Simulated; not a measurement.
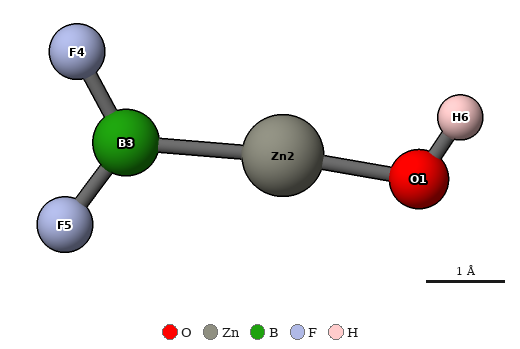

The starting structure (ball-and-stick view, seen on its broad side; atoms are numbered from 1 in the order of the input). Sticks mark near contacts. Bond lengths as drawn: B–F 1.33 to 1.34 Å, B–Zn 2.04 Å, H–O 0.97 Å and O–Zn 1.78 Å.

Geometry relaxation of ZnBHOF$_{2}$

ZnBHOF$_{2}$, computed with RKS PBE0-D4/def2-SVP.

Figures and captions count atoms from 1; the log counts them from 0 in places.

**Input file**
```yaml
crystal:
  periodic: [false, false, false]
  atoms:
    - { symbol: O, position_ang: [-1.450755, 0.895935, 1.652627] }
    - { symbol: Zn, position_ang: [-0.353487, 0.246453, 0.403624] }
    - { symbol: B, position_ang: [0.939799, -0.319726, -1.064362] }
    - { symbol: F, position_ang: [1.137064, -1.600132, -1.387518] }
    - { symbol: F, position_ang: [1.659265, 0.562319, -1.761499] }
    - { symbol: H, position_ang: [-1.931876, 0.215141, 2.157129] }
basis:
  gaussian: { orbitals: def2-SVP }
hamiltonian:
  xc: pbe0
  dispersion: d4
output:
  forces: true
relax:
  f_tol: 0.003
  max_steps: 120
```

Machine: 1 thread of Arm Neoverse V1, 24 GiB of memory available, shared host.

Run as:
```bash
dft run input.yaml --threads 1 --pin off --max-ram 2560MiB --backend cpu --events-out ev --progress --plain --runs-dir out
```

**Log**
```
The last accepted step is kept in [file] (removed where the run ends without a failure and the disk answers)
Engine: dft, aarch64-unknown-linux-gnu
Functional definition: PBE0
  parameter a = 0.25
  parameter kappa = 0.804
  parameter beta = 0.06672455060314922
  exchange = (1 - a)*pbe_x(kappa = kappa, mu = beta*pi^2/3) + a*exact_x
  correlation = pbe_c(beta = beta)
952 factors; integrals over basis functions are off by at most 3.6e-4 eV
mean field evaluation 1: about -56560.4583 eV, gradient 6.7e1 eV
mean field evaluation 2: about -56510.6451 eV, gradient 1.6e2 eV
mean field evaluation 4: about -56567.7611 eV, gradient 1.2e1 eV
mean field evaluation 8: about -56568.0585 eV, gradient 5.5e-1 eV
mean field evaluation 16: about -56568.0592 eV, gradient 1.9e-5 eV
mean field -56568.05918512 eV, -2078.8378318453 hartree, gradient 1.9e-5 eV, S^2 0.000000; 0 other end points of the search recorded, 0 dependent functions left out
the calculation of the forces begins
reference -56568.05921795 eV, -2078.8378330521 hartree; 31, 31 occupied and 61, 61 virtual orbitals, 952 factors
relax step   1: F+E_penalty+E_count = -56568.13441590 eV  Δ(F+E_penalty+E_count) = +0.000e0 eV  max|allowed force component| = 5.997e-1 eV/Å  Δτ_max = 0.0000 Å  (28 SCF iters, accepted)
these checks for a lower state are left out or cut short: starts, cluster_reference, orbital_swaps, neighbouring_geometries, increment
952 factors; integrals over basis functions are off by at most 3.5e-4 eV
mean field -56568.04184897 eV, -2078.8371947536 hartree, gradient 1.7e-5 eV, S^2 0.000000; 0 other end points of the search recorded, 0 dependent functions left out
the calculation of the forces begins
reference -56568.04188166 eV, -2078.8371959551 hartree; 31, 31 occupied and 61, 61 virtual orbitals, 952 factors
relax step   2: F+E_penalty+E_count = -56568.11707201 eV  Δ(F+E_penalty+E_count) = +1.734e-2 eV  max|allowed force component| = 8.298e-1 eV/Å  Δτ_max = 0.0723 Å  (31 SCF iters, rejected (line search))
these checks for a lower state are left out or cut short: starts, cluster_reference, orbital_swaps, neighbouring_geometries, increment
952 factors; integrals over basis functions are off by at most 3.6e-4 eV
mean field -56568.06582393 eV, -2078.8380758174 hartree, gradient 2.2e-5 eV, S^2 0.000000; 0 other end points of the search recorded, 0 dependent functions left out
the calculation of the forces begins
reference -56568.06585678 eV, -2078.8380770244 hartree; 31, 31 occupied and 61, 61 virtual orbitals, 952 factors
relax step   3: F+E_penalty+E_count = -56568.14111499 eV  Δ(F+E_penalty+E_count) = -6.699e-3 eV  max|allowed force component| = 4.574e-1 eV/Å  Δτ_max = 0.0096 Å  (31 SCF iters, accepted)
these checks for a lower state are left out or cut short: starts, cluster_reference, orbital_swaps, neighbouring_geometries, increment
952 factors; integrals over basis functions are off by at most 3.8e-4 eV
mean field evaluation 32: about -56567.9226 eV, gradient 3.5e0 eV
mean field -56568.06917188 eV, -2078.8381988522 hartree, gradient 2.5e-5 eV, S^2 0.000000; 0 other end points of the search recorded, 0 dependent functions left out
the calculation of the forces begins
reference -56568.06920467 eV, -2078.8382000573 hartree; 31, 31 occupied and 61, 61 virtual orbitals, 952 factors
relax step   4: F+E_penalty+E_count = -56568.14453035 eV  Δ(F+E_penalty+E_count) = -3.415e-3 eV  max|allowed force component| = 2.958e-1 eV/Å  Δτ_max = 0.0533 Å  (31 SCF iters, accepted)
these checks for a lower state are left out or cut short: starts, cluster_reference, orbital_swaps, neighbouring_geometries, increment
952 factors; integrals over basis functions are off by at most 3.7e-4 eV
mean field -56568.07429191 eV, -2078.8383870096 hartree, gradient 2.2e-5 eV, S^2 0.000000; 0 other end points of the search recorded, 0 dependent functions left out
the calculation of the forces begins
reference -56568.07432467 eV, -2078.8383882136 hartree; 31, 31 occupied and 61, 61 virtual orbitals, 952 factors
relax step   5: F+E_penalty+E_count = -56568.14955477 eV  Δ(F+E_penalty+E_count) = -5.024e-3 eV  max|allowed force component| = 6.280e-2 eV/Å  Δτ_max = 0.0545 Å  (31 SCF iters, accepted)
these checks for a lower state are left out or cut short: starts, cluster_reference, orbital_swaps, neighbouring_geometries, increment
952 factors; integrals over basis functions are off by at most 3.7e-4 eV
mean field -56568.07454474 eV, -2078.8383963013 hartree, gradient 2.3e-5 eV, S^2 0.000000; 0 other end points of the search recorded, 0 dependent functions left out
the calculation of the forces begins
reference -56568.07457750 eV, -2078.8383975049 hartree; 31, 31 occupied and 61, 61 virtual orbitals, 952 factors
relax step   6: F+E_penalty+E_count = -56568.14982287 eV  Δ(F+E_penalty+E_count) = -2.681e-4 eV  max|allowed force component| = 1.971e-2 eV/Å  Δτ_max = 0.0257 Å  (31 SCF iters, accepted)
these checks for a lower state are left out or cut short: starts, cluster_reference, orbital_swaps, neighbouring_geometries, increment
952 factors; integrals over basis functions are off by at most 3.7e-4 eV
mean field -56568.07458683 eV, -2078.8383978479 hartree, gradient 2.3e-5 eV, S^2 0.000000; 0 other end points of the search recorded, 0 dependent functions left out
the calculation of the forces begins
reference -56568.07461959 eV, -2078.8383990517 hartree; 31, 31 occupied and 61, 61 virtual orbitals, 952 factors
relax step   7: F+E_penalty+E_count = -56568.14986688 eV  Δ(F+E_penalty+E_count) = -4.401e-5 eV  max|allowed force component| = 2.112e-3 eV/Å  Δτ_max = 0.0109 Å  (32 SCF iters, accepted)
these checks for a lower state are left out or cut short: starts, cluster_reference, orbital_swaps, neighbouring_geometries, increment
952 factors; integrals over basis functions are off by at most 3.7e-4 eV
mean field evaluation 64: about -56568.0746 eV, gradient 1.5e-5 eV
mean field -56568.07459361 eV, -2078.8383980972 hartree, gradient 1.4e-5 eV, S^2 0.000000; 0 other end points of the search recorded, 0 dependent functions left out
the calculation of the forces begins
reference -56568.07462637 eV, -2078.8383993011 hartree; 31, 31 occupied and 61, 61 virtual orbitals, 952 factors
relax step   8: F+E_penalty+E_count = -56568.14987224 eV  Δ(F+E_penalty+E_count) = -5.356e-6 eV  max|allowed force component| = 6.579e-3 eV/Å  Δτ_max = 0.0073 Å  (25 SCF iters, accepted)
these checks for a lower state are left out or cut short: starts, cluster_reference, orbital_swaps, neighbouring_geometries, increment
952 factors; integrals over basis functions are off by at most 3.7e-4 eV
mean field -56568.07438441 eV, -2078.8383904092 hartree, gradient 2.3e-5 eV, S^2 0.000000; 0 other end points of the search recorded, 0 dependent functions left out
the calculation of the forces begins
reference -56568.07441717 eV, -2078.8383916131 hartree; 31, 31 occupied and 61, 61 virtual orbitals, 952 factors
relax step   9: F+E_penalty+E_count = -56568.14966327 eV  Δ(F+E_penalty+E_count) = +2.090e-4 eV  max|allowed force component| = 4.475e-2 eV/Å  Δτ_max = 0.0087 Å  (32 SCF iters, rejected (line search))
these checks for a lower state are left out or cut short: starts, cluster_reference, orbital_swaps, neighbouring_geometries, increment
952 factors; integrals over basis functions are off by at most 3.7e-4 eV
mean field -56568.07459708 eV, -2078.8383982246 hartree, gradient 6.1e-5 eV, S^2 0.000000; 0 other end points of the search recorded, 0 dependent functions left out
the calculation of the forces begins
reference -56568.07462984 eV, -2078.8383994285 hartree; 31, 31 occupied and 61, 61 virtual orbitals, 952 factors
relax step  10: F+E_penalty+E_count = -56568.14987378 eV  Δ(F+E_penalty+E_count) = -1.540e-6 eV  max|allowed force component| = 2.528e-3 eV/Å  Δτ_max = 0.0006 Å  (20 SCF iters, accepted)
```

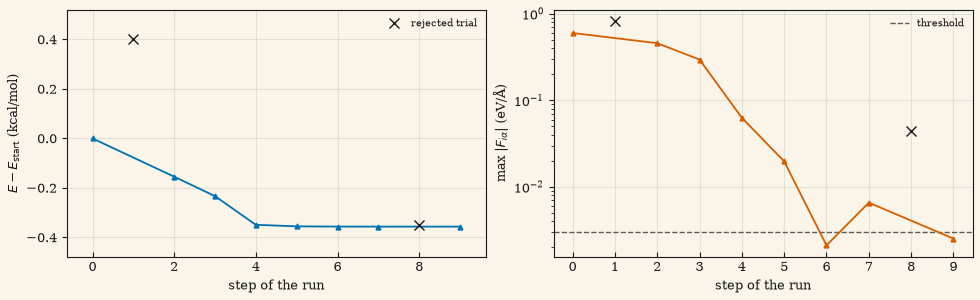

Progress of the relaxation, step by step (the first geometry is step 0 here and step 1 in the log).

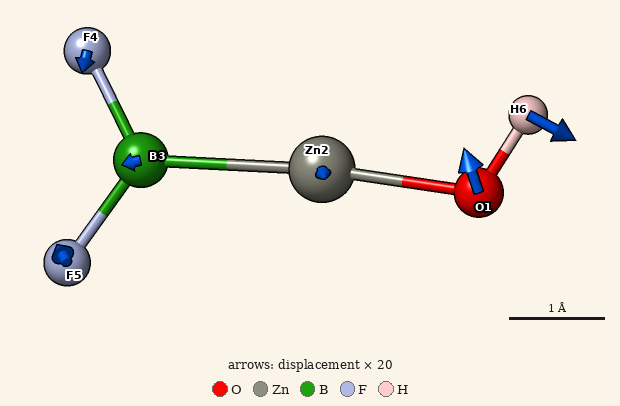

The starting structure with the displacements as blue arrows, magnified 20 times (ball-and-stick view, seen at a tilt). The two geometries are laid on each other by the best rigid fit. The energy falls by 0.36 kcal/mol in 9 geometry steps. The largest force component goes from 0.6 to 0.0025 eV/Å. The line search rejected the trial steps at points 1, 8 (counted from 0) and went back. The largest move after the best rigid fit is that of H6, 0.029 Å. By element the largest moves are H 0.029 Å, O 0.026 Å, F 0.016 Å, B 0.011 Å, Zn 0.008 Å. Among the contacts that change: O1–H6 0.974 → 0.961 Å, Zn2–B3 2.037 → 2.050 Å, O1–Zn2 1.785 → 1.772 Å, B3–F5 1.335 → 1.323 Å. Among the angles that change: Zn2–O1–H6 114.3° → 117.8°. (Atoms are counted from 1 in the order of the input.)

```
952 factors; integrals over basis functions are off by at most 3.7e-4 eV
mean field -56568.07459708 eV, -2078.8383982246 hartree, gradient 6.1e-5 eV, S^2 0.000000; 1 other end points of the search recorded, 0 dependent functions left out
the calculation of the forces begins
reference -56568.07462984 eV, -2078.8383994285 hartree; 31, 31 occupied and 61, 61 virtual orbitals, 952 factors
Total energy: -56568.14990653 eV, -2078.8411657960 hartree
Atom 0 at    -1.443589     0.871926     1.658777 Å, force     0.002280    -0.000238    -0.002528 eV/Å
Atom 1 at    -0.351660     0.253064     0.407503 Å, force    -0.001407     0.000664     0.001668 eV/Å
Atom 2 at     0.949549    -0.319066    -1.069362 Å, force     0.000103     0.000141    -0.000107 eV/Å
Atom 3 at     1.141742    -1.588723    -1.389658 Å, force    -0.000102     0.000152     0.000120 eV/Å
Atom 4 at     1.657757     0.549791    -1.771412 Å, force    -0.000147    -0.000085     0.000133 eV/Å
Atom 5 at    -1.953788     0.232999     2.164152 Å, force    -0.000726    -0.000634     0.000714 eV/Å
Dipole moment:    -0.099753    -0.272803     0.086145 e Å
```

**Trajectory as extended XYZ (Å, eV, eV/Å), 10 frames, from step=1 to step=10**
```
6
Properties=species:S:1:pos:R:3:forces:R:3 step=1 energy=-56568.13442
O    -1.4508    0.8959    1.6526   -0.1583  -0.5997   0.1544
Zn   -0.3535    0.2465    0.4036   -0.2093   0.1905   0.2193
B     0.9398   -0.3197   -1.0644    0.4225  -0.1840  -0.4145
F     1.1371   -1.6001   -1.3875   -0.0423   0.5411   0.0732
F     1.6593    0.5623   -1.7615   -0.2857  -0.4197   0.2508
H    -1.9319    0.2151    2.1571    0.2731   0.4718  -0.2832
6
Properties=species:S:1:pos:R:3:forces:R:3 step=2 energy=-56568.11707 accepted=F
O    -1.4524    0.8891    1.6575   -0.0062  -0.2514  -0.0329
Zn   -0.3246    0.2560    0.4332    0.0366   0.0866   0.2474
B     0.9947   -0.3240   -1.0176   -0.1781  -0.0519  -0.8298
F     1.1155   -1.5923   -1.4072    0.1219   0.3336   0.2717
F     1.6234    0.5550   -1.7986   -0.0416  -0.2870   0.4081
H    -1.9565    0.2162    2.1327    0.0674   0.1700  -0.0646
6
Properties=species:S:1:pos:R:3:forces:R:3 step=3 energy=-56568.14111
O    -1.4522    0.8915    1.6499   -0.0529  -0.2793   0.0507
Zn   -0.3575    0.2518    0.4036   -0.0923   0.1233   0.1020
B     0.9395   -0.3189   -1.0615    0.3585  -0.1562  -0.3760
F     1.1342   -1.5977   -1.3853   -0.0375   0.4574   0.0724
F     1.6593    0.5593   -1.7598   -0.2426  -0.3515   0.2204
H    -1.9233    0.2140    2.1531    0.0669   0.2062  -0.0694
6
Properties=species:S:1:pos:R:3:forces:R:3 step=4 energy=-56568.14453
O    -1.4652    0.8667    1.6423   -0.0668   0.0208   0.0498
Zn   -0.3742    0.2913    0.3719    0.0168  -0.1202   0.0626
B     0.9469   -0.3184   -1.0695   -0.2337   0.1606   0.1850
F     1.1265   -1.5858   -1.3776    0.0403  -0.2958  -0.0558
F     1.6770    0.5369   -1.7529    0.2075   0.1927  -0.1872
H    -1.9110    0.2093    2.1858    0.0360   0.0419  -0.0544
6
Properties=species:S:1:pos:R:3:forces:R:3 step=5 energy=-56568.14956
O    -1.4751    0.8728    1.6303    0.0026  -0.0180   0.0108
Zn   -0.3595    0.2484    0.4022    0.0009  -0.0004  -0.0177
B     0.9512   -0.3212   -1.0710   -0.0456   0.0155   0.0628
F     1.1365   -1.5886   -1.4014    0.0122  -0.0140  -0.0147
F     1.6705    0.5511   -1.7559    0.0200   0.0050  -0.0249
H    -1.9237    0.2374    2.1957    0.0100   0.0118  -0.0163
6
Properties=species:S:1:pos:R:3:forces:R:3 step=6 energy=-56568.14982
O    -1.4555    0.8724    1.6470    0.0002  -0.0030   0.0022
Zn   -0.3561    0.2512    0.4037   -0.0075   0.0018   0.0087
B     0.9492   -0.3198   -1.0689    0.0150  -0.0068  -0.0197
F     1.1404   -1.5882   -1.3949   -0.0075  -0.0016   0.0098
F     1.6631    0.5497   -1.7645   -0.0031   0.0077   0.0043
H    -1.9412    0.2346    2.1775    0.0029   0.0019  -0.0053
6
Properties=species:S:1:pos:R:3:forces:R:3 step=7 energy=-56568.14987
O    -1.4481    0.8723    1.6540   -0.0005   0.0013   0.0011
Zn   -0.3538    0.2521    0.4057    0.0005  -0.0013   0.0004
B     0.9494   -0.3197   -1.0694   -0.0013   0.0012   0.0006
F     1.1414   -1.5888   -1.3918    0.0002   0.0002   0.0003
F     1.6596    0.5503   -1.7680    0.0017  -0.0006  -0.0021
H    -1.9485    0.2338    2.1695   -0.0007  -0.0009  -0.0003
6
Properties=species:S:1:pos:R:3:forces:R:3 step=8 energy=-56568.14987
O    -1.4434    0.8719    1.6585   -0.0064  -0.0063   0.0060
Zn   -0.3519    0.2526    0.4074    0.0015  -0.0003   0.0005
B     0.9497   -0.3192   -1.0692   -0.0020   0.0016  -0.0020
F     1.1420   -1.5888   -1.3900    0.0010   0.0000   0.0003
F     1.6575    0.5501   -1.7711    0.0003  -0.0016   0.0009
H    -1.9539    0.2335    2.1646    0.0055   0.0066  -0.0056
6
Properties=species:S:1:pos:R:3:forces:R:3 step=9 energy=-56568.14966 accepted=F
O    -1.4373    0.8711    1.6646   -0.0132  -0.0145   0.0136
Zn   -0.3514    0.2543    0.4073   -0.0151  -0.0003  -0.0089
B     0.9452   -0.3182   -1.0731    0.0448  -0.0023   0.0317
F     1.1445   -1.5886   -1.3857   -0.0168  -0.0068  -0.0116
F     1.6579    0.5490   -1.7725   -0.0145   0.0079  -0.0122
H    -1.9589    0.2325    2.1595    0.0148   0.0160  -0.0125
6
Properties=species:S:1:pos:R:3:forces:R:3 step=10 energy=-56568.14987
O    -1.4436    0.8719    1.6588    0.0023  -0.0002  -0.0025
Zn   -0.3517    0.2531    0.4075   -0.0014   0.0007   0.0017
B     0.9495   -0.3191   -1.0694    0.0001   0.0001  -0.0001
F     1.1417   -1.5887   -1.3897   -0.0001   0.0002   0.0001
F     1.6578    0.5498   -1.7714   -0.0001  -0.0001   0.0001
H    -1.9538    0.2330    2.1642   -0.0007  -0.0006   0.0007
```

**Results in brief**

| quantity | value |
| --- | --- |
| outcome | converged |
| total energy | −56568.1499 eV |
| mean-field energy | −56568.0746 eV |
| largest force (length of the vector) at the end | 0.003 eV/Å |
| wall time | 46 s |
| peak memory | 0.19 GiB |
